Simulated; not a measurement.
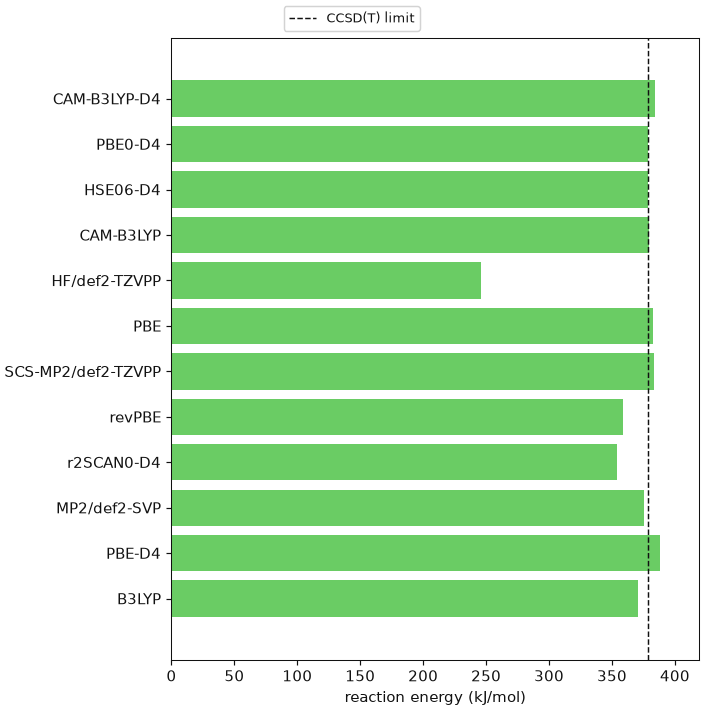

Electronic reaction energy of CH₃F₃OSi (CO[Si](F)(F)F) → CH₂ ([CH2]) [triplet] + SiHOF₃ (O[Si](F)(F)F) (SMILES in brackets) at several levels (functionals in def2-TZVPP unless a basis is named), isolated molecules at PBE0-D4 triple-zeta geometries, minima by their frequencies, no zero-point or thermal terms. The line is frozen-core CCSD(T) at the basis limit (MP2 extrapolated from triple and quadruple zeta, plus CCSD(T) less MP2 in a smaller set). No dispersion term is added to CAM-B3LYP, PBE, revPBE and B3LYP. The distance of SCS-MP2/def2-TZVPP and MP2/def2-SVP to the limit includes basis error. The limit lies 9.3 kJ/mol from CCSD(T)/def2-TZVPP, so the line itself is uncertain by a part of that.

What do zero-point energy and temperature add?

Zero-point change −30.1 kJ/mol; at 298.15 K and 1 bar the CCSD(T) limit plus thermal terms gives an enthalpy of reaction of 354.6 and a free energy of 309.4 kJ/mol (harmonic PBE0-D4 modes, ideal gas).

Give the values.

| level | kJ/mol | less CCSD(T) limit |
| --- | --- | --- |
| CAM-B3LYP-D4 | 384.5 | 5.5 |
| PBE0-D4 | 378.5 | −0.5 |
| HSE06-D4 | 378.8 | −0.2 |
| CAM-B3LYP | 379.3 | 0.3 |
| HF/def2-TZVPP | 246.1 | −132.8 |
| PBE | 382.3 | 3.4 |
| SCS-MP2/def2-TZVPP | 383.4 | 4.4 |
| revPBE | 358.8 | −20.2 |
| r2SCAN0-D4 | 353.9 | −25.1 |
| MP2/def2-SVP | 375.5 | −3.4 |
| PBE-D4 | 388.2 | 9.3 |
| B3LYP | 370.9 | −8.0 |
| CCSD(T) limit | 378.9 | 0.0 |

Note: other spin states of the triplet species weren't compared here.
